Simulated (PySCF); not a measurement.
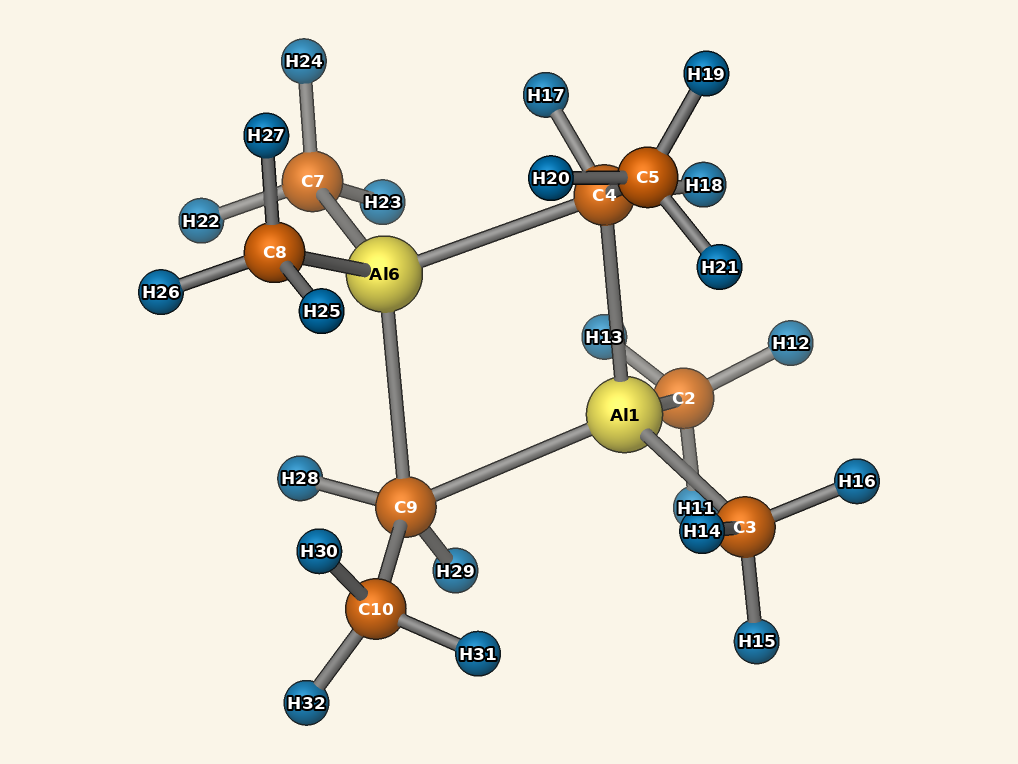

C2 lies behind Al1. The molecule seen a little off the Al1–C2 bond, Al1 in front. Atoms fade into the background with distance from the viewer. The computed structure is the end point of a PBE0-D3(BJ)/def2-SVP optimisation. No frequency run is at hand to confirm it as a minimum.

### What is the torsion angle C4–Al1–C2–H11? The sign is positive where the front bond must turn clockwise to cover the back bond.

180°, antiperiplanar (anti). The bonds about Al1–C2 are staggered.

The PBE0-D3(BJ)/def2-SVP geometry optimisation behind this (32 atoms in its input) took 16 min of wall time on 2 threads of AMD EPYC 7R43, with a peak memory of 1.6 GiB. The host was shared with other jobs, which can slow a run.
